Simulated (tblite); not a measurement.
# Geometry relaxation, with input and output: C₆H₁₁AlCl₂ (part 1 of 4)

C₆H₁₁AlCl₂, SMILES C=CC[C](C)(C)[Al]([Cl])[Cl], computed with GFN2-xTB geometry optimisation, gas phase (tblite 0.8.0).

It belongs to a series of runs on one base structure; here: H on C replaced by vinyl.

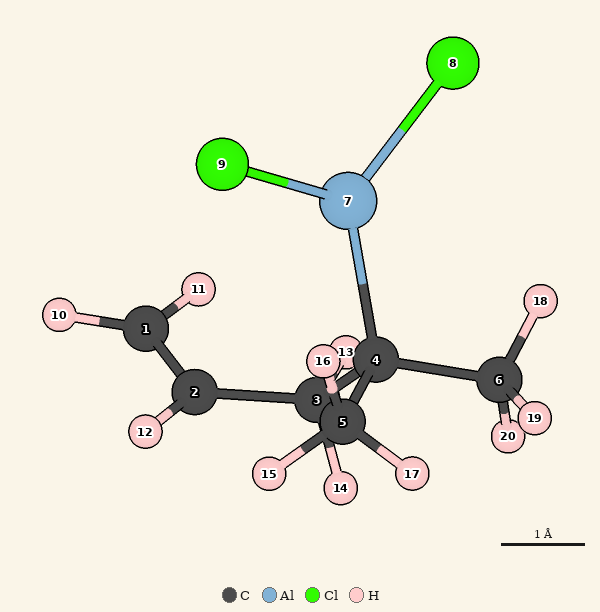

**Figure 1.** The structure as given in the input (ball-and-stick view, seen at a tilt; atoms are numbered from 1 in the order of the input). Sticks mark near contacts. Bond lengths as drawn: Al–C 1.99 Å, Al–Cl 2.20 to 2.22 Å, C–C 1.36 to 1.52 Å and C–H 1.06 to 1.12 Å.

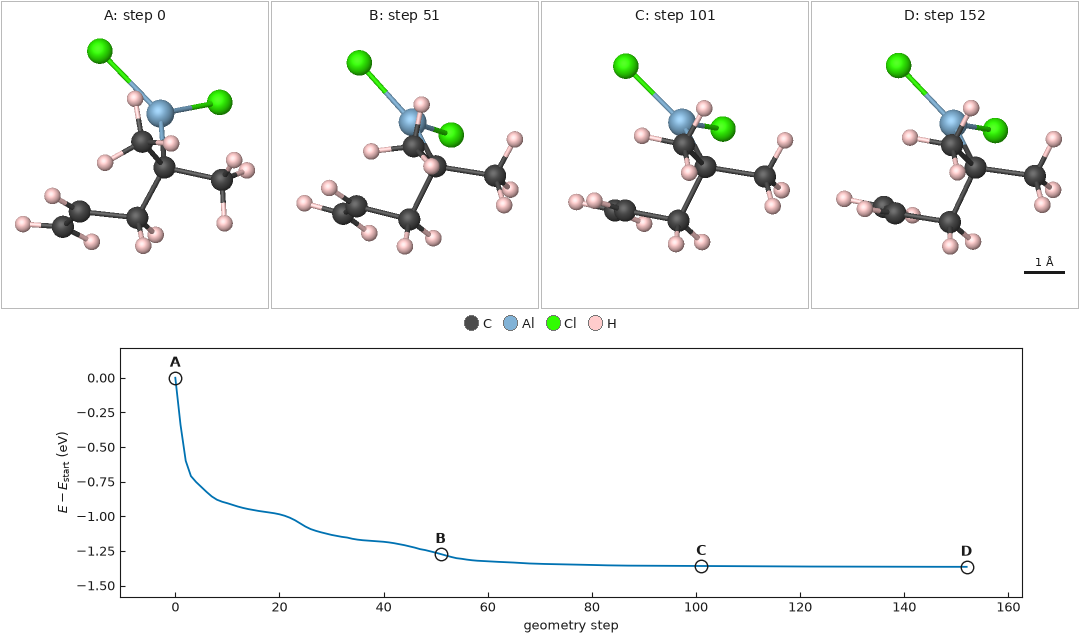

**Figure 2.** Frames of the relaxation (ball-and-stick view, seen at a tilt) above the curves, on which the letters mark them (steps are counted from 0).

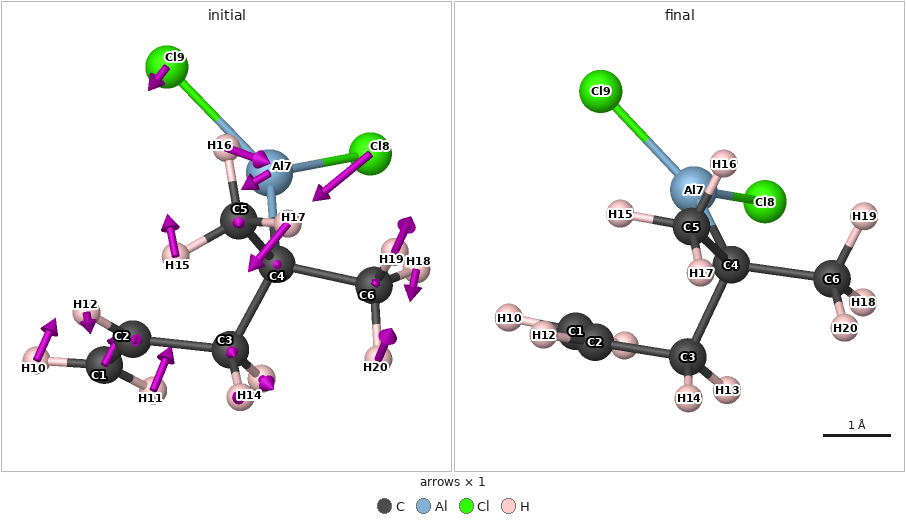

**Figure 3.** Before (left) and after (right) the relaxation, at one scale (ball-and-stick view, seen at a tilt). The pink arrows give the displacements, at true length. Over 152 geometry steps the energy falls by 1.365 eV. Largest force component: 2.5 eV/Å at the start, 0.009 eV/Å at the end. The atom that moves furthest after the best rigid fit is Cl8 (1.15 Å). By element the largest moves are Cl 1.15 Å, H 0.96 Å, C 0.60 Å, Al 0.51 Å. Among the contacts that change: Al7–Cl9 2.222 → 2.037 Å, Al7–Cl8 2.201 → 2.039 Å, C3–C4 1.494 → 1.558 Å, C4–Al7 1.985 → 2.049 Å. Among the angles that change: C3–C4–Al7 113.5° → 102.5°, C1–C2–C3 115.0° → 122.6°, C3–C2–H12 124.5° → 117.2°. (Atoms are counted from 1 in the order of the input.)

These pictures come from the run below.

Input file
```
{"job": {"kind": "relax", "xc": "GFN2-xTB", "basis": "xTB"}, "charge": 0, "multiplicity": 1}
C      2.530000     1.279900     0.270600
C      1.391100     1.170100    -0.465900
C      0.866100    -0.213900    -0.611100
C     -0.522400    -0.384500    -0.087500
C     -1.511100     0.522400    -0.763900
C     -0.973100    -1.808500    -0.386500
Al    -0.688100    -0.009300     1.854900
Cl    -0.528000    -1.522500     3.445500
Cl    -1.475700     1.990500     2.418300
H      3.008000     2.205700     0.467400
H      2.956000     0.377700     0.689500
H      0.928900     2.043300    -0.887900
H      1.534800    -0.911500    -0.089100
H      0.861700    -0.485700    -1.691100
H     -0.935800     1.257700    -1.377000
H     -2.142700     1.033900     0.008800
H     -2.207600    -0.067600    -1.398800
H     -0.869500    -2.432400     0.532500
H     -1.983300    -1.808600    -0.818900
H     -0.244600    -2.226000    -1.112900
```

The first line tells a small driver script what to run in tblite; the rest is the geometry in Å.

Launch command:
```bash
OMP_NUM_THREADS=1 python <driver script> task.json out
```

Output
```
step      E/eV     max force
  0    -780.47180    3.043
  1    -780.81146    2.772
  2    -781.07158    0.926
  3    -781.18178    0.576
  4    -781.22494    0.711
  5    -781.26089    0.586
  6    -781.29609    0.610
  7    -781.32863    0.646
  8    -781.35247    0.509
  9    -781.36706    0.267
 10    -781.37768    0.247
 11    -781.38981    0.351
 12    -781.40150    0.387
 13    -781.41156    0.226
 14    -781.41989    0.245
 15    -781.42702    0.222
 16    -781.43351    0.263
 17    -781.43930    0.160
 18    -781.44437    0.183
 19    -781.44997    0.214
 20    -781.45756    0.346
 21    -781.46812    0.365
 22    -781.48239    0.392
 23    -781.50089    0.419
 24    -781.52335    0.421
 25    -781.54630    0.512
 26    -781.56441    0.315
 27    -781.57717    0.240
 28    -781.58777    0.247
 29    -781.59671    0.468
 30    -781.60641    0.311
 31    -781.61335    0.157
 32    -781.62057    0.260
 33    -781.62551    0.323
 34    -781.63440    0.294
 35    -781.64057    0.177
 36    -781.64484    0.135
 37    -781.64757    0.132
 38    -781.64994    0.110
 39    -781.65259    0.134
 40    -781.65601    0.155
 41    -781.66042    0.180
 42    -781.66611    0.207
 43    -781.67322    0.195
 44    -781.68051    0.245
 45    -781.68935    0.287
 46    -781.69831    0.261
 47    -781.70909    0.242
 48    -781.71594    0.222
 49    -781.72520    0.221
 50    -781.73459    0.258
 51    -781.74477    0.339
 52    -781.75456    0.325
 53    -781.76560    0.213
 54    -781.77445    0.178
 55    -781.77902    0.182
 56    -781.78477    0.159
 57    -781.78946    0.147
 58    -781.79281    0.114
 59    -781.79501    0.116
 60    -781.79718    0.095
 61    -781.79915    0.095
 62    -781.80095    0.088
 63    -781.80256    0.092
 64    -781.80410    0.074
 65    -781.80605    0.103
 66    -781.80849    0.102
 67    -781.81081    0.112
 68    -781.81271    0.094
 69    -781.81405    0.088
 70    -781.81515    0.071
 71    -781.81625    0.080
 72    -781.81722    0.077
 73    -781.81804    0.085
 74    -781.81874    0.075
 75    -781.81944    0.055
 76    -781.82013    0.067
 77    -781.82085    0.058
 78    -781.82158    0.061
 79    -781.82244    0.065
 80    -781.82346    0.084
 81    -781.82458    0.083
 82    -781.82547    0.057
 83    -781.82620    0.061
 84    -781.82685    0.059
 85    -781.82749    0.049
 86    -781.82798    0.038
 87    -781.82826    0.036
 88    -781.82847    0.034
 89    -781.82875    0.033
 90    -781.82906    0.031
 91    -781.82932    0.033
 92    -781.82951    0.030
 93    -781.82968    0.029
 94    -781.82991    0.031
 95    -781.83021    0.032
 96    -781.83047    0.033
 97    -781.83065    0.033
 98    -781.83080    0.023
 99    -781.83099    0.025
100    -781.83119    0.024
101    -781.83134    0.023
102    -781.83143    0.021
103    -781.83153    0.023
104    -781.83169    0.026
105    -781.83193    0.028
106    -781.83217    0.027
107    -781.83234    0.029
108    -781.83248    0.030
109    -781.83265    0.029
110    -781.83292    0.035
111    -781.83327    0.031
112    -781.83354    0.027
113    -781.83369    0.024
114    -781.83381    0.023
115    -781.83394    0.022
116    -781.83406    0.019
117    -781.83415    0.020
118    -781.83423    0.019
119    -781.83433    0.022
120    -781.83449    0.026
121    -781.83468    0.032
122    -781.83484    0.029
123    -781.83495    0.022
124    -781.83503    0.024
125    -781.83510    0.026
126    -781.83518    0.026
127    -781.83525    0.025
128    -781.83533    0.021
129    -781.83542    0.023
130    -781.83553    0.032
131    -781.83568    0.035
132    -781.83583    0.031
133    -781.83596    0.021
134    -781.83608    0.028
135    -781.83617    0.025
136    -781.83624    0.018
137    -781.83628    0.013
138    -781.83632    0.014
139    -781.83636    0.019
140    -781.83640    0.021
141    -781.83644    0.016
142    -781.83647    0.015
143    -781.83651    0.016
144    -781.83657    0.018
145    -781.83664    0.026
146    -781.83670    0.023
147    -781.83674    0.015
148    -781.83678    0.014
149    -781.83682    0.014
150    -781.83686    0.014
151    -781.83690    0.012
152    -781.83693    0.009
```

Trajectory as extended XYZ (Å, eV, eV/Å), 40 of the 153 frames kept, from step=0 to step=152
```
20
Properties=species:S:1:pos:R:3:forces:R:3 step=0 energy=-780.47180
C     2.5300    1.2799    0.2706   -1.8410  -0.3080  -0.9430
C     1.3911    1.1701   -0.4659    2.4520  -0.2800   1.7810
C     0.8661   -0.2139   -0.6111    0.6030   0.0720  -1.3000
C    -0.5224   -0.3845   -0.0875   -0.8480  -0.6250   0.3440
C    -1.5111    0.5224   -0.7639   -0.7660   1.3610  -0.6630
C    -0.9731   -1.8085   -0.3865    0.8870  -1.2570   0.2460
Al   -0.6881   -0.0093    1.8549   -0.6890   0.6230   2.5410
Cl   -0.5280   -1.5225    3.4455   -0.0250   1.3070  -1.3360
Cl   -1.4757    1.9905    2.4183    0.7400  -1.6470  -0.2940
H     3.0080    2.2057    0.4674    0.2730   0.4430   0.0840
H     2.9560    0.3777    0.6895    0.1490   0.3030  -0.0150
H     0.9289    2.0433   -0.8879   -0.1000  -0.1140  -0.1230
H     1.5348   -0.9115   -0.0891   -0.0660   0.1250  -0.2000
H     0.8617   -0.4857   -1.6911    0.0670   0.1190   0.2980
H    -0.9358    1.2577   -1.3770   -1.0560  -0.3500   0.3790
H    -2.1427    1.0339    0.0088    0.4540  -0.0180  -0.9210
H    -2.2076   -0.0676   -1.3988    0.5050   0.7940   0.1140
H    -0.8695   -2.4324    0.5325   -0.4720   0.1090  -0.6860
H    -1.9833   -1.8086   -0.8189    0.4630  -0.5470   0.5200
H    -0.2446   -2.2260   -1.1129   -0.7280  -0.1100   0.1740
20
Properties=species:S:1:pos:R:3:forces:R:3 step=4 energy=-781.22494
C     2.5277    1.2903    0.2851   -0.0880   0.0120  -0.0070
C     1.4292    1.1571   -0.4375    0.2060  -0.1110   0.1900
C     0.8706   -0.2087   -0.6344   -0.0950  -0.0340   0.0270
C    -0.5513   -0.3940   -0.0671    0.0940   0.0200   0.1800
C    -1.5289    0.5478   -0.7757    0.0030   0.0610  -0.0050
C    -0.9481   -1.8430   -0.3775    0.1100  -0.0490   0.1490
Al   -0.7322    0.0272    1.9790    0.0300  -0.1530  -0.6940
Cl   -0.5267   -1.4374    3.3640    0.1130  -0.0440   0.1220
Cl   -1.4241    1.8835    2.4078    0.0380   0.1900   0.2470
H     3.0168    2.2234    0.4714    0.0680   0.1950   0.0600
H     2.9737    0.3995    0.6927    0.2580   0.0960   0.1530
H     0.9384    2.0108   -0.8827    0.0220  -0.0770  -0.0100
H     1.5305   -0.9075   -0.1119   -0.0160  -0.0910  -0.1420
H     0.8665   -0.4772   -1.7007   -0.0580   0.1700   0.0750
H    -0.9918    1.2686   -1.3764   -0.1570   0.1990  -0.0890
H    -2.1368    1.0600   -0.0377   -0.1650   0.2880  -0.1460
H    -2.1946   -0.0189   -1.4146   -0.1050   0.1200  -0.2470
H    -0.8980   -2.4558    0.5158   -0.0270  -0.2720   0.0380
H    -1.9534   -1.8603   -0.7793   -0.1530  -0.3240   0.1300
H    -0.2728   -2.2547   -1.1231   -0.0780  -0.1960  -0.0320
20
Properties=species:S:1:pos:R:3:forces:R:3 step=8 energy=-781.35247
C     2.5477    1.3049    0.3117    0.1230   0.0000   0.0510
C     1.4525    1.1400   -0.4073   -0.0750   0.0350   0.0460
C     0.8652   -0.2111   -0.6263    0.0620  -0.0280  -0.0020
C    -0.5616   -0.3968   -0.0644   -0.1970  -0.0950  -0.4600
C    -1.5427    0.5658   -0.7880   -0.0810   0.0320  -0.1700
C    -0.9435   -1.8720   -0.3554   -0.1880  -0.0870  -0.0920
Al   -0.7470    0.0151    1.9074   -0.0290   0.0770   0.2250
Cl   -0.5012   -1.4040    3.3490    0.0810   0.0310  -0.0280
Cl   -1.3898    1.8717    2.4569    0.0760  -0.0050   0.0930
H     3.0233    2.2574    0.4820   -0.0950  -0.0390  -0.0160
H     3.0355    0.4362    0.7282    0.0960   0.1200   0.1100
H     0.9530    1.9763   -0.8765    0.0480   0.0400   0.0690
H     1.5270   -0.9338   -0.1485   -0.0060  -0.1670   0.0290
H     0.8500   -0.4368   -1.6976   -0.0690   0.0980  -0.0690
H    -1.0365    1.3119   -1.3930    0.1730  -0.0300   0.0080
H    -2.1682    1.1240   -0.0864    0.0010  -0.1270  -0.0270
H    -2.2041    0.0253   -1.4629   -0.0090  -0.0400   0.0240
H    -0.9036   -2.5193    0.5224    0.2290   0.1100   0.0470
H    -1.9618   -1.9423   -0.7290   -0.1200   0.0410   0.0480
H    -0.2994   -2.3020   -1.1257   -0.0210   0.0330   0.1150
20
Properties=species:S:1:pos:R:3:forces:R:3 step=12 energy=-781.40150
C     2.5636    1.3077    0.3266   -0.1030  -0.0290   0.0220
C     1.4569    1.1287   -0.3775    0.0310  -0.1110   0.0330
C     0.8628   -0.2211   -0.6276   -0.1210   0.0010  -0.0410
C    -0.5925   -0.4076   -0.1107    0.1050   0.0780   0.3640
C    -1.5564    0.5746   -0.8263    0.0570  -0.0950  -0.0040
C    -0.9708   -1.8916   -0.3596    0.0790   0.1090   0.0260
Al   -0.7559    0.0215    1.8987    0.0330  -0.0120  -0.1070
Cl   -0.4696   -1.3879    3.3411    0.0800  -0.0200  -0.0070
Cl   -1.3596    1.8722    2.5004    0.0360   0.0430   0.0390
H     3.0097    2.2740    0.4843   -0.0430   0.0500  -0.0200
H     3.0844    0.4733    0.7691   -0.0050  -0.0040   0.0300
H     0.9697    1.9705   -0.8554    0.0260  -0.0260   0.1220
H     1.5144   -0.9736   -0.1641   -0.1760   0.0600  -0.0870
H     0.8361   -0.3976   -1.7101    0.0870   0.0040   0.0010
H    -1.0201    1.3242   -1.4033    0.0070  -0.1090  -0.0450
H    -2.1813    1.1235   -0.1142    0.0490  -0.1070  -0.0670
H    -2.2204    0.0346   -1.4940   -0.0230   0.0190  -0.1460
H    -0.8595   -2.5160    0.5337    0.0060   0.2030  -0.0330
H    -2.0005   -1.9759   -0.6984   -0.0080  -0.0430   0.0600
H    -0.3163   -2.3226   -1.1156   -0.1160  -0.0100  -0.1380
20
Properties=species:S:1:pos:R:3:forces:R:3 step=16 energy=-781.43351
C     2.5639    1.3051    0.3493    0.0300  -0.0050   0.0720
C     1.4602    1.1059   -0.3516   -0.0300   0.0720   0.0090
C     0.8441   -0.2248   -0.6328    0.0790   0.0240   0.0290
C    -0.6045   -0.4040   -0.1071   -0.0340  -0.0130  -0.2600
C    -1.5571    0.5607   -0.8561   -0.0360   0.0170  -0.0050
C    -0.9806   -1.8852   -0.3598    0.0090  -0.0160   0.0270
Al   -0.7555    0.0292    1.8886    0.0590   0.0370   0.0540
Cl   -0.4277   -1.3774    3.3287    0.0620  -0.0070  -0.0430
Cl   -1.3269    1.8766    2.5381    0.0280  -0.0040  -0.0300
H     2.9849    2.2896    0.4809   -0.0590  -0.0400   0.0170
H     3.1168    0.4997    0.8052   -0.0470  -0.0620  -0.0020
H     0.9847    1.9610   -0.8132   -0.0860   0.0170   0.0260
H     1.4730   -0.9980   -0.1898    0.0400  -0.0740   0.0330
H     0.8383   -0.3696   -1.7204   -0.0540  -0.0250   0.0210
H    -1.0045    1.3068   -1.4208   -0.0150  -0.0490  -0.0440
H    -2.1842    1.1021   -0.1474   -0.0750   0.0590  -0.0120
H    -2.2269    0.0427   -1.5424    0.1510  -0.0610  -0.0130
H    -0.8232   -2.4757    0.5414    0.0030  -0.0760   0.0750
H    -2.0232   -2.0024   -0.6580    0.0710   0.0880   0.1160
H    -0.3567   -2.3317   -1.1358   -0.0950   0.1180  -0.0730
```

Time and hardware: the GFN2-xTB geometry optimisation behind this (20 atoms in its input) took 1.8 s of wall time on one thread of Arm Neoverse V1, with a peak memory of 0.18 GiB. The host was shared, so the time is rough.
